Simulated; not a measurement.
# Pair distribution of amorphous Ag₁₇Ge₂₄Se₇₂

Amorphous Ag₁₇Ge₂₄Se₇₂ at 5.69 g/cm³. 113 atoms were held at 1600 K for 1.5 ps with the machine-learned potential MACE-MP-0b2 and cooled to 300 K within 9.9 ps, which gives the atoms little time to settle. After that cell and atoms were relaxed with LDA, which took the density from 5.03 to 5.69 g/cm³. g(r) compares the number of pairs at each distance with that of a uniform spread of atoms, here smoothed by 0.05 Å.

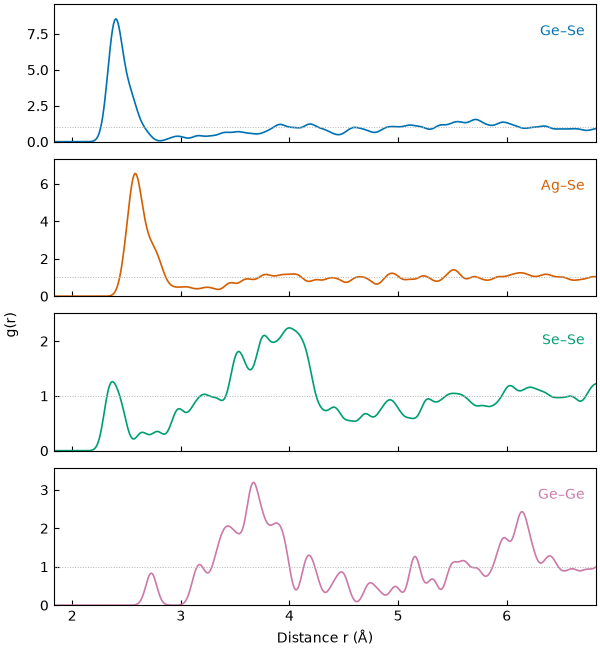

g(r) of Ge–Se peaks at 2.4 Å. Counted to 2.8 Å, a Ge atom has 3.8 Se neighbours on average, and 0.1 Å more makes that 3.9. g(r) of Ag–Se peaks at 2.6 Å. Counted to 3.2 Å, an Ag atom has 4.1 Se neighbours on average, and 0.1 Å more makes that 4.4. Beyond 6.8 Å, half the width of the box, the cell's own copies would show.

Values given without a source come from calculations.

Measured cost: 27 min on 16 threads of Arm Neoverse V1, shared host (cell relaxation, LDA, Ag17Ge24Se72, 113 atoms, k-mesh 1×1×1, cutoff 420 eV).
